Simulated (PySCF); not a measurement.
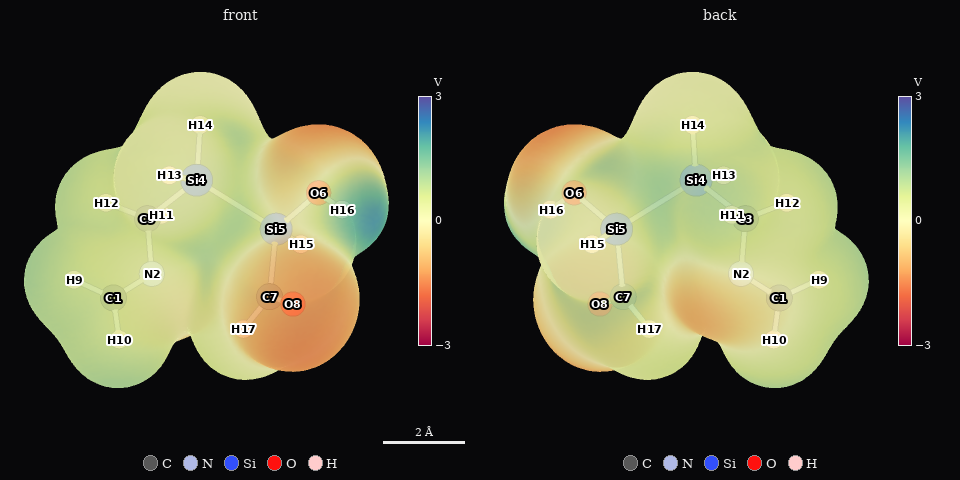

*C₃H₉NO₂Si₂. The molecular electrostatic potential painted on the density surface at 0.002 e/bohr³, seen from the front and from behind; the colour scale runs from red (negative) to blue (positive).*

Geometry: GFN2-xTB.

Theory: PBE0/pcSseg-1, SCF density, gas phase, non-relativistic (PySCF 2.14.0).

```xyz
17

C     1.9595    1.4179    1.1756
N     1.5957    0.5951    0.3026
C     1.6801   -0.8018    0.5313
Si   -0.1359   -1.4221    0.6427
Si   -1.2780   -0.4361   -1.1005
O    -2.7674   -1.0882   -1.0626
C    -1.5174    1.4531   -0.8615
O    -2.6170    1.9194   -0.6678
H     2.4041    1.1394    2.1374
H     1.8386    2.4723    0.9762
H     2.1550   -1.2559   -0.3390
H     2.2611   -1.0649    1.4255
H    -0.6100   -1.0537    1.9899
H    -0.0752   -2.8920    0.6299
H    -0.7236   -0.5561   -2.4580
H    -3.5387   -0.5384   -1.1968
H    -0.6378    2.1241   -0.8827
```

Q: Describe the electrostatic potential map.

A: The most negative region (about −1.5 V) lies over O8, the most positive (about +2.0 V) over H16. O8 is a likely acceptor of a hydrogen bond.

Cost: the PBE0/pcSseg-1 NMR shielding run behind this (17 atoms in its input) needed 49 s on one thread of Arm Neoverse V1, with a peak memory of 0.86 GiB. The host was shared, so the time is rough.
